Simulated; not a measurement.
BNH4F2: geometry relaxation

System: BNH4F2.
Method: RKS revPBE-D4/def2-SVP.

The input holds or restrains some coordinates. It belongs to a series of runs on one base structure; here: pulled along the bonds that form and break, towards end A. Figures and captions count atoms from 1; the log counts them from 0 in places.

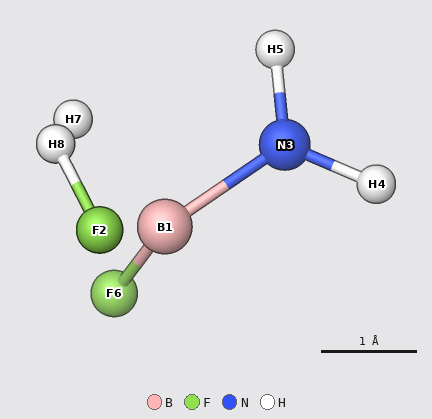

The structure as given in the input (ball-and-stick view, seen at a tilt; atoms are numbered from 1 in the order of the input).

## Input file
```yaml
crystal:
  periodic: [false, false, false]
  atoms:
    - { symbol: B, position_ang: [0.0, 0.0, 0.0] }
    - { symbol: F, position_ang: [0.0, 0.0, 1.67] }
    - { symbol: "N", position_ang: [1.3423, 0.0, -0.775] }
    - { symbol: H, position_ang: [1.8089, -0.9179, -1.0268] }
    - { symbol: H, position_ang: [1.7937, 0.9179, -1.0532] }
    - { symbol: F, position_ang: [-1.1431, 0.0, -0.66] }
    - { symbol: H, position_ang: [0.0668, 1.4124, 0.4698] }
    - { symbol: H, position_ang: [0.0526, 1.1131, 1.3144] }
basis:
  gaussian: { orbitals: def2-SVP }
hamiltonian:
  xc: revpbe
  dispersion: d4
relax:
  f_tol: 0.15
  max_steps: 25
  restrain:
    - { distance: [0, 6], at: 2.39, k: 30.0 }
    - { distance: [7, 1], at: 2.12, k: 30.0 }
    - { distance: [0, 1], at: 1.32, k: 30.0 }
    - { distance: [7, 6], at: 0.66, k: 30.0 }
```

Machine: 1 thread of Arm Neoverse V1, 24 GiB of memory available, shared host.

Run as:
```bash
dft run input.yaml --threads 1 --pin off --max-ram 2048MiB --backend cpu --events-out ev --progress --plain --runs-dir out
```

## The program's output
```
The last accepted step is kept in [file] (removed where the run ends without a failure and the disk answers)
Engine: dft, aarch64-unknown-linux-gnu
Functional definition: revPBE
  parameter kappa = 1.245
  parameter beta = 0.06672455060314922
  exchange = pbe_x(kappa = kappa, mu = beta*pi^2/3)
  correlation = pbe_c(beta = beta)
854 factors; their error is unknown
mean field evaluation 1: about -7649.6151 eV, gradient 6.1e1 eV
mean field evaluation 2: about -7604.4321 eV, gradient 1.2e2 eV
mean field evaluation 4: about -7656.3862 eV, gradient 1.4e1 eV
mean field evaluation 8: about -7656.7465 eV, gradient 1.6e-1 eV
mean field evaluation 16: about -7656.7076 eV, gradient 9.3e-5 eV
mean field -7656.70758066 eV, -281.3788136864 hartree, gradient 3.2e-5 eV, S^2 0.000000; 0 other end points of the search recorded, 0 dependent functions left out
the calculation of the forces begins
reference -7656.70761846 eV, -281.3788150756 hartree; 17, 17 occupied and 59, 59 virtual orbitals, 854 factors
relax step   1: F+E_penalty+E_count = -7657.05131270 eV  Δ(F+E_penalty+E_count) = +0.000e0 eV  max|allowed force component| = 3.910e0 eV/Å  E_restraint = 28.37056631 eV  max|allowed force component, restraints' pulls added| = 3.104e1 eV/Å  Δτ_max = 0.0000 Å  (27 SCF iters, accepted)
  distance B 0 - H 6 = 1.4900 Å
  distance H 7 - F 1 = 1.1697 Å
  distance B 0 - F 1 = 1.6700 Å
  distance H 7 - H 6 = 0.8962 Å
these checks for a lower state are left out or cut short: starts, cluster_reference, orbital_swaps, neighbouring_geometries, increment
854 factors; their error is unknown
mean field -7657.61971631 eV, -281.4123340533 hartree, gradient 1.2e-5 eV, S^2 0.000000; 0 other end points of the search recorded, 0 dependent functions left out
[... from here on the field's lines of each further geometry are left out, up to the last ...]
relax step   2: F+E_penalty+E_count = -7657.98195723 eV  Δ(F+E_penalty+E_count) = -9.306e-1 eV  max|allowed force component| = 2.993e0 eV/Å  E_restraint = 13.60530704 eV  max|allowed force component, restraints' pulls added| = 2.207e1 eV/Å  Δτ_max = 0.1948 Å  (34 SCF iters, accepted)
relax step   3: F+E_penalty+E_count = -7658.81220320 eV  Δ(F+E_penalty+E_count) = -8.302e-1 eV  max|allowed force component| = 3.379e0 eV/Å  E_restraint = 3.72396213 eV  max|allowed force component, restraints' pulls added| = 1.118e1 eV/Å  Δτ_max = 0.1950 Å  (32 SCF iters, accepted)
relax step   4: F+E_penalty+E_count = -7659.54483987 eV  Δ(F+E_penalty+E_count) = -7.326e-1 eV  max|allowed force component| = 2.628e0 eV/Å  E_restraint = 0.30704621 eV  max|allowed force component, restraints' pulls added| = 4.187e0 eV/Å  Δτ_max = 0.1949 Å  (34 SCF iters, accepted)
relax step   5: F+E_penalty+E_count = -7659.98440933 eV  Δ(F+E_penalty+E_count) = -4.396e-1 eV  max|allowed force component| = 1.922e0 eV/Å  E_restraint = 0.13725364 eV  max|allowed force component, restraints' pulls added| = 1.872e0 eV/Å  Δτ_max = 0.1941 Å  (32 SCF iters, accepted)
relax step   6: F+E_penalty+E_count = -7660.09754150 eV  Δ(F+E_penalty+E_count) = -1.131e-1 eV  max|allowed force component| = 1.558e0 eV/Å  E_restraint = 0.11803038 eV  max|allowed force component, restraints' pulls added| = 1.149e0 eV/Å  Δτ_max = 0.1351 Å  (33 SCF iters, accepted)
relax step   7: F+E_penalty+E_count = -7660.30042606 eV  Δ(F+E_penalty+E_count) = -2.029e-1 eV  max|allowed force component| = 1.491e0 eV/Å  E_restraint = 0.08607807 eV  max|allowed force component, restraints' pulls added| = 1.583e0 eV/Å  Δτ_max = 0.1952 Å  (32 SCF iters, accepted)
relax step   8: F+E_penalty+E_count = -7660.51336645 eV  Δ(F+E_penalty+E_count) = -2.129e-1 eV  max|allowed force component| = 1.271e0 eV/Å  E_restraint = 0.07607014 eV  max|allowed force component, restraints' pulls added| = 1.229e0 eV/Å  Δτ_max = 0.2000 Å  (26 SCF iters, accepted)
relax step   9: F+E_penalty+E_count = -7660.66826247 eV  Δ(F+E_penalty+E_count) = -1.549e-1 eV  max|allowed force component| = 1.374e0 eV/Å  E_restraint = 0.06627383 eV  max|allowed force component, restraints' pulls added| = 6.141e-1 eV/Å  Δτ_max = 0.2000 Å  (26 SCF iters, accepted)
relax step  10: F+E_penalty+E_count = -7660.75517794 eV  Δ(F+E_penalty+E_count) = -8.692e-2 eV  max|allowed force component| = 1.433e0 eV/Å  E_restraint = 0.06074264 eV  max|allowed force component, restraints' pulls added| = 1.505e-1 eV/Å  Δτ_max = 0.2000 Å  (26 SCF iters, accepted)
relax step  11: F+E_penalty+E_count = -7660.76141320 eV  Δ(F+E_penalty+E_count) = -6.235e-3 eV  max|allowed force component| = 1.404e0 eV/Å  E_restraint = 0.06107752 eV  max|allowed force component, restraints' pulls added| = 8.104e-2 eV/Å  Δτ_max = 0.1993 Å  (26 SCF iters, accepted)
relax step  12: F+E_penalty+E_count = -7660.80615000 eV  Δ(F+E_penalty+E_count) = -4.474e-2 eV  max|allowed force component| = 5.345e-1 eV/Å  E_restraint = 0.17973322 eV  max|allowed force component, restraints' pulls added| = 2.515e0 eV/Å  Δτ_max = 0.1977 Å  (27 SCF iters, rejected (line search))
relax step  13: F+E_penalty+E_count = -7660.74137563 eV  Δ(F+E_penalty+E_count) = +2.004e-2 eV  max|allowed force component| = 1.841e0 eV/Å  E_restraint = 0.03948790 eV  max|allowed force component, restraints' pulls added| = 7.125e-1 eV/Å  Δτ_max = 0.0958 Å  (27 SCF iters, accepted)
the calculation of the forces begins
reference -7660.41656760 eV, -281.5151164426 hartree; 17, 17 occupied and 59, 59 virtual orbitals, 854 factors
relax step  14: F+E_penalty+E_count = -7660.76839096 eV  Δ(F+E_penalty+E_count) = -2.702e-2 eV  max|allowed force component| = 1.416e0 eV/Å  E_restraint = 0.05989657 eV  max|allowed force component, restraints' pulls added| = 3.817e-2 eV/Å  Δτ_max = 0.0538 Å  (27 SCF iters, accepted)
  distance B 0 - H 6 = 2.3970 Å
  distance H 7 - F 1 = 2.1300 Å
  distance B 0 - F 1 = 1.3374 Å
  distance H 7 - H 6 = 0.7195 Å
854 factors; their error is unknown
mean field evaluation 128: about -7660.4165 eV, gradient 5.9e-2 eV
```

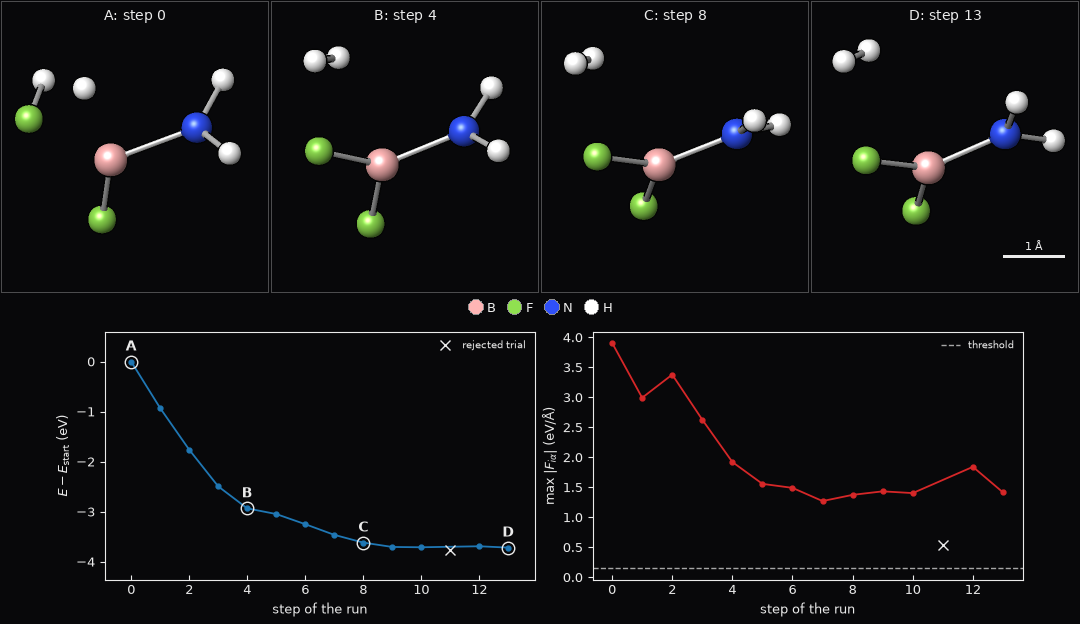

Frames of the restrained relaxation (ball-and-stick view, seen at a tilt) above the curves, on which the letters mark them (the first geometry is step 0 here and step 1 in the log).

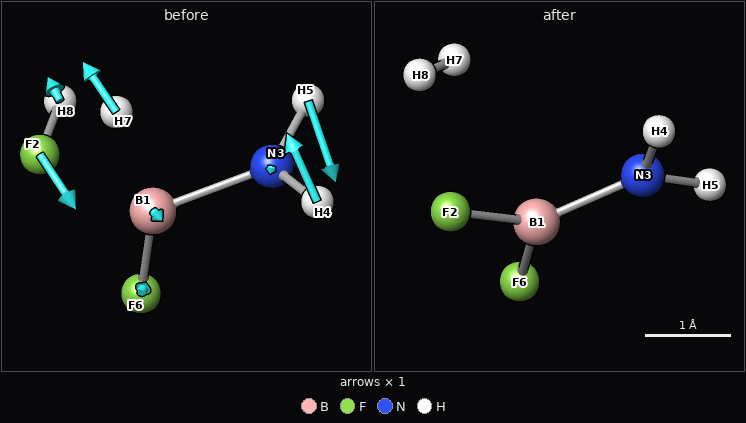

Before (left) and after (right) the restrained relaxation, at one scale (ball-and-stick view, seen at a tilt). The teal arrows give the displacements, at true length. The largest move after the best rigid fit is that of H5, 1.06 Å. Largest moves by element: H 1.06 Å, F 0.84 Å, B 0.21 Å, N 0.12 Å. Among the contacts that change: F2–H8 1.170 → 2.130 Å, B1–F2 1.670 → 1.337 Å, H7–H8 0.896 → 0.720 Å, B1–N3 1.550 → 1.407 Å. Among the angles that change: H4–N3–H5 120.0° → 115.0°, B1–N3–H4 120.0° → 122.7°, B1–N3–H5 120.0° → 122.3°. Over 13 geometry steps the energy falls by 3.717 eV. The largest force component goes from 3.9 to 1.4 eV/Å. The line search rejected the trial step at point 11 (counted from 0) and went back. (Atoms are counted from 1 in the order of the input.)

```
mean field -7660.41653225 eV, -281.5151151433 hartree, gradient 1.6e-5 eV, S^2 0.000000; 1 other end points of the search recorded, 0 dependent functions left out
the calculation of the forces begins
reference -7660.41656760 eV, -281.5151164426 hartree; 17, 17 occupied and 59, 59 virtual orbitals, 854 factors
Total energy: -7660.76842632 eV, -281.5280470118 hartree
Atom 0 at     0.042471    -0.170008    -0.102809 Å, force    -0.007694     0.021591    -0.574008 eV/Å
Atom 1 at    -0.059904    -0.625330     1.150479 Å, force    -0.036413    -0.491644     0.458733 eV/Å
Atom 2 at     1.282057    -0.116970    -0.765846 Å, force     0.016021    -0.035202    -0.014166 eV/Å
Atom 3 at     2.153095    -0.409425    -0.328424 Å, force     0.009484     0.006083     0.003206 eV/Å
Atom 4 at     1.370013     0.198409    -1.729253 Å, force     0.011331     0.003471    -0.011818 eV/Å
Atom 5 at    -1.090793     0.201357    -0.731223 Å, force    -0.018149    -0.005518    -0.024760 eV/Å
Atom 6 at     0.148982     1.972822     0.966186 Å, force     0.194310     1.415971    -1.153221 eV/Å
Atom 7 at     0.075279     1.474645     1.480089 Å, force    -0.168889    -0.914753     1.316034 eV/Å
Dipole moment:     0.506761     0.030753    -0.235490 e Å
```

## Trajectory as extended XYZ (Å, eV, eV/Å), 14 frames, from step=1 to step=14
```
8
Properties=species:S:1:pos:R:3:forces:R:3 step=1 energy=-7657.05131
B     0.0000    0.0000    0.0000    3.7399   3.8299  -0.6840
F     0.0000    0.0000    1.6700   -0.4945  -3.9098   0.7332
N     1.3423    0.0000   -0.7750   -1.2625  -1.2677   1.1269
H     1.8089   -0.9179   -1.0268   -0.4426   1.6133   0.1278
H     1.7937    0.9179   -1.0532   -0.5944  -1.6405   0.5881
F    -1.1431    0.0000   -0.6600   -1.0784  -1.3810   0.5126
H     0.0668    1.4124    0.4698    0.0632   2.0725  -1.4639
H     0.0526    1.1131    1.3144    0.0692   0.6833  -0.9409
8
Properties=species:S:1:pos:R:3:forces:R:3 step=2 energy=-7657.98196
B     0.0145   -0.1143    0.0177    2.5128   2.3485   0.8666
F    -0.0100   -0.1581    1.6272   -0.3790  -2.9930  -2.4901
N     1.3330   -0.0152   -0.7638   -1.3701  -0.7599   1.1270
H     1.8082   -0.9066   -1.0283   -0.1878   1.0919   0.1441
H     1.7833    0.9010   -1.0437   -0.7187  -1.5194   0.5237
F    -1.1433   -0.0195   -0.6473    0.0428  -0.8254   1.0047
H     0.0760    1.5955    0.5356    0.0102   1.5525  -0.5245
H     0.0595    1.2426    1.2418    0.0899   1.1048  -0.6516
8
Properties=species:S:1:pos:R:3:forces:R:3 step=3 energy=-7658.81220
B     0.0305   -0.2471    0.0552    1.4741   2.6162   0.5438
F    -0.0191   -0.3319    1.5395   -0.1445  -1.6601  -3.3790
N     1.3168   -0.0258   -0.7480   -1.0595  -1.0404   1.1354
H     1.8067   -0.8949   -1.0253    0.0771   0.7794   0.1096
H     1.7708    0.8837   -1.0366   -0.9163  -1.3838   0.5254
F    -1.1305   -0.0241   -0.6260    0.5319  -0.9216   1.2652
H     0.0766    1.7442    0.5814   -0.0135   2.1269  -2.5166
H     0.0695    1.4214    1.1990    0.0507  -0.5166   2.3162
8
Properties=species:S:1:pos:R:3:forces:R:3 step=4 energy=-7659.54484
B     0.0479   -0.3120    0.0691    0.9461   2.6280  -1.5627
F    -0.0191   -0.4790    1.4116   -0.0092  -1.1304  -0.7146
N     1.3032   -0.0521   -0.7256   -0.6120  -0.8654   0.9221
H     1.8141   -0.8900   -1.0192    0.2588   0.3308   0.0653
H     1.7429    0.8486   -1.0249   -0.8683  -1.0138   0.3925
F    -1.1180   -0.0554   -0.5956    0.2817  -0.7437   0.8519
H     0.0723    1.9003    0.6019   -0.0760   1.4968  -2.0263
H     0.0779    1.5650    1.2219    0.0790  -0.7022   2.0719
8
Properties=species:S:1:pos:R:3:forces:R:3 step=5 energy=-7659.98441
B     0.0627   -0.1992    0.0388    0.2418  -0.1986  -1.9224
F     0.0030   -0.5586    1.3190    0.0346  -0.4651   0.5025
N     1.3072   -0.0867   -0.7338   -0.5062  -0.0228   0.6384
H     1.8409   -0.9264   -0.9683    0.0463   0.1878   0.2451
H     1.7262    0.7829   -1.0698   -0.2986  -0.2262  -0.0577
F    -1.1415   -0.1431   -0.6071    0.4878   0.2941   0.5722
H     0.0310    2.0653    0.6954   -0.0938   0.6480  -0.5801
H     0.0917    1.5912    1.2649    0.0879  -0.2173   0.6022
8
Properties=species:S:1:pos:R:3:forces:R:3 step=6 energy=-7660.09754
B     0.0938   -0.2257   -0.0045   -0.4243   0.5229  -1.5578
F     0.0382   -0.5346    1.2849    0.0643  -0.8473   0.6216
N     1.3217   -0.1312   -0.7653   -0.1615  -0.3994   0.3332
H     1.9076   -0.9631   -0.8971    0.0600   0.4060   0.3182
H     1.6941    0.7217   -1.1859   -0.3373  -0.2388  -0.1910
F    -1.1289   -0.0284   -0.5997    0.7907   0.0845   0.4406
H    -0.0568    2.0561    0.7603   -0.1934   0.9018  -0.9084
H     0.0515    1.6308    1.3465    0.2015  -0.4296   0.9437
8
Properties=species:S:1:pos:R:3:forces:R:3 step=7 energy=-7660.30043
B     0.1133   -0.2036   -0.0287   -1.4910   0.4558  -0.7099
F     0.0519   -0.5771    1.2525    0.0778  -0.8687   0.3931
N     1.3136   -0.1457   -0.7643    0.9513  -0.2829  -0.3653
H     1.9903   -0.9320   -0.7254   -0.2313   0.9282   0.2210
H     1.5896    0.6649   -1.3406   -0.3284  -0.7558  -0.0231
F    -1.1098    0.1045   -0.5902    0.9934   0.0165   0.3515
H    -0.0805    2.0564    0.8125   -0.2655   1.1756  -0.9590
H     0.0527    1.5581    1.3235    0.2937  -0.6688   1.0917
8
Properties=species:S:1:pos:R:3:forces:R:3 step=8 energy=-7660.51337
B     0.1081   -0.1874   -0.0447   -1.1546   0.3864  -0.7140
F     0.0407   -0.6036    1.2231    0.0387  -0.8046   0.4038
N     1.3138   -0.1484   -0.7658    0.6051  -0.1747  -0.2073
H     2.0552   -0.8440   -0.5891   -0.1639   0.7300   0.0413
H     1.5028    0.5596   -1.4869   -0.1409  -0.6331   0.0263
F    -1.0868    0.1802   -0.6126    0.7866  -0.0160   0.2730
H    -0.0713    2.0412    0.8608   -0.2690   1.2711  -0.9748
H     0.0587    1.5279    1.3543    0.2979  -0.7590   1.1517
8
Properties=species:S:1:pos:R:3:forces:R:3 step=9 energy=-7660.66826
B     0.0997   -0.1684   -0.0629   -0.5573   0.2150  -0.6651
F     0.0297   -0.6108    1.1968   -0.0115  -0.6853   0.4077
N     1.3118   -0.1535   -0.7752    0.3563  -0.0809  -0.1372
H     2.1090   -0.7348   -0.4883   -0.1643   0.4911  -0.0617
H     1.4434    0.4190   -1.6161   -0.0444  -0.4499   0.1305
F    -1.0629    0.2381   -0.6401    0.3948  -0.0011   0.1392
H    -0.0611    2.0233    0.9144   -0.2507   1.3744  -1.0644
H     0.0516    1.5127    1.4106    0.2770  -0.8633   1.2509
8
Properties=species:S:1:pos:R:3:forces:R:3 step=10 energy=-7660.75518
B     0.0823   -0.1522   -0.0841   -0.0056   0.0152  -0.5965
F     0.0030   -0.6169    1.1675   -0.0475  -0.5410   0.4470
N     1.3041   -0.1527   -0.7834    0.0965  -0.0249  -0.0270
H     2.1526   -0.5741   -0.4025   -0.0829   0.1505  -0.0422
H     1.3981    0.2513   -1.7153    0.0027  -0.1240   0.0545
F    -1.0527    0.2744   -0.6741    0.0112   0.0173  -0.0154
H    -0.0216    2.0022    0.9641   -0.1726   1.4330  -1.1228
H     0.0554    1.4935    1.4670    0.1982  -0.9262   1.3024
8
Properties=species:S:1:pos:R:3:forces:R:3 step=11 energy=-7660.76141
B     0.0683   -0.1548   -0.0889   -0.0135  -0.0467  -0.6224
F    -0.0147   -0.6242    1.1613   -0.0354  -0.4624   0.4405
N     1.2938   -0.1377   -0.7833   -0.0283   0.0205   0.0188
H     2.1646   -0.4611   -0.3680    0.0154   0.0055   0.0140
H     1.3737    0.1906   -1.7434   -0.0044   0.0000  -0.0038
F    -1.0718    0.2451   -0.6878    0.0239  -0.0239  -0.0251
H     0.1744    1.9829    0.9947    0.5699   1.4037  -1.0283
H    -0.0670    1.4846    1.4546   -0.5276  -0.8968   1.2062
8
Properties=species:S:1:pos:R:3:forces:R:3 step=12 energy=-7660.80615 accepted=F
B     0.0531   -0.1603   -0.1086    0.0413  -0.0218  -0.5345
F    -0.0434   -0.6112    1.1476   -0.0551  -0.4995   0.4218
N     1.2907   -0.1354   -0.7787    0.0952  -0.0089  -0.0734
H     2.1576   -0.4536   -0.3436   -0.1041   0.0639  -0.0647
H     1.3829    0.1869   -1.7427    0.0089  -0.0532   0.1166
F    -1.0782    0.2255   -0.7322   -0.0032   0.0128  -0.0026
H     0.0462    1.9854    0.9595    0.0312   0.1970   0.1424
H     0.1122    1.4882    1.5380   -0.0141   0.3098  -0.0056
8
Properties=species:S:1:pos:R:3:forces:R:3 step=13 energy=-7660.74138
B     0.0568   -0.1564   -0.0993    0.0283  -0.0761  -0.6109
F    -0.0331   -0.6155    1.1540   -0.0537  -0.4646   0.4487
N     1.2899   -0.1324   -0.7792   -0.0031   0.0125   0.0040
H     2.1593   -0.4446   -0.3509   -0.0118   0.0203  -0.0029
H     1.3763    0.1859   -1.7423    0.0031  -0.0057   0.0080
F    -1.0797    0.2236   -0.7170    0.0066   0.0121  -0.0014
H     0.1284    1.9774    0.9878    0.3539   1.8415  -1.5678
H     0.0234    1.4875    1.4862   -0.3233  -1.3400   1.7224
8
Properties=species:S:1:pos:R:3:forces:R:3 step=14 energy=-7660.76839
B     0.0425   -0.1700   -0.1028   -0.0077   0.0216  -0.5740
F    -0.0599   -0.6253    1.1505   -0.0364  -0.4916   0.4587
N     1.2821   -0.1170   -0.7658    0.0160  -0.0352  -0.0142
H     2.1531   -0.4094   -0.3284    0.0095   0.0061   0.0032
H     1.3700    0.1984   -1.7293    0.0113   0.0035  -0.0118
F    -1.0908    0.2014   -0.7312   -0.0181  -0.0055  -0.0248
H     0.1490    1.9728    0.9662    0.1943   1.4160  -1.1532
H     0.0753    1.4746    1.4801   -0.1689  -0.9148   1.3160
```

## Summary

```csv
quantity,value
outcome,converged under the restraints of the input
total energy,−7660.7684 eV
mean-field energy,−7660.4166 eV
"largest force (length of the vector) at the end, held atoms and coordinates included",1.836 eV/Å
wall time,28 s
peak memory,0.13 GiB
```
